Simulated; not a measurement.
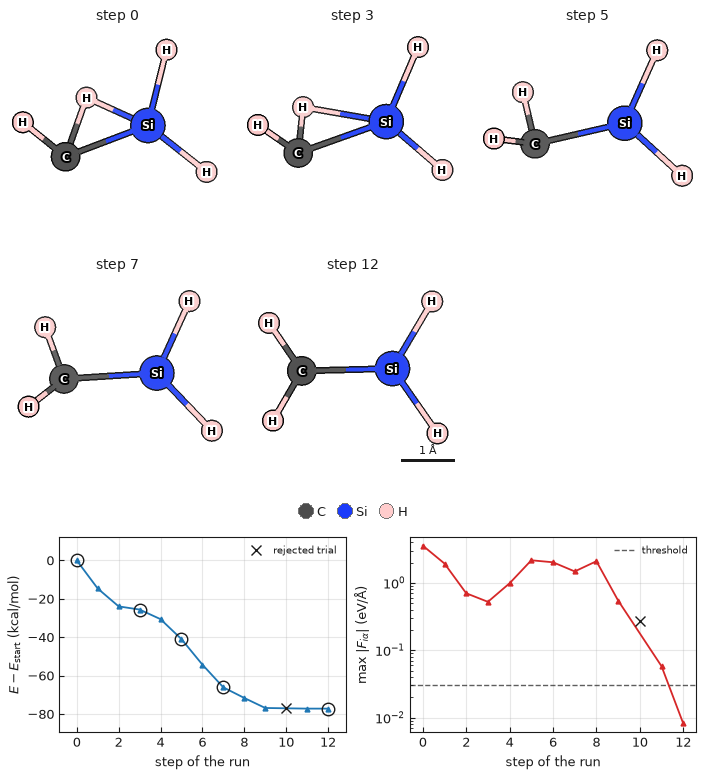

Frames of a relaxation of CH$_{4}$Si, marked on the history of the run. Style: ball-and-stick. Shown at a tilt.

Level of theory: RKS PBE-D4/def2-SVP. Set-up: force threshold 0.03 eV/Å; at most 250 steps.

Q: What happens along the run?

A: After 11 accepted moves (12 points after the start) the energy has fallen by 77.2 kcal/mol. The largest force component goes from 3.6 to 0.0082 eV/Å. The line search rejected the trial step at point 10 of the run, counted from 0. An H atom moves most after the best rigid fit: 1.26 Å. Largest moves by element: H 1.26 Å, C 0.70 Å, Si 0.22 Å. Near-neighbour distances that change, for instance: H–Si 1.420 → 2.488 Å, C–H 1.531 → 1.101 Å, C–Si 1.699 → 1.721 Å, H–Si 1.478 → 1.496 Å. Bonds break: H–Si (1.42 → 2.49 Å). The run took 8 s on 2 threads of Arm Neoverse V1, with other jobs on the host. From step 0 to 3: an H atom moves most (0.40 Å), energy −25.6 kcal/mol. From step 3 to 5: an H atom moves most (0.39 Å), energy −15.4 kcal/mol. From step 5 to 7: an H atom moves most (0.39 Å), energy −25.1 kcal/mol. From step 7 to 12: an H atom moves most (0.43 Å), energy −11.1 kcal/mol.
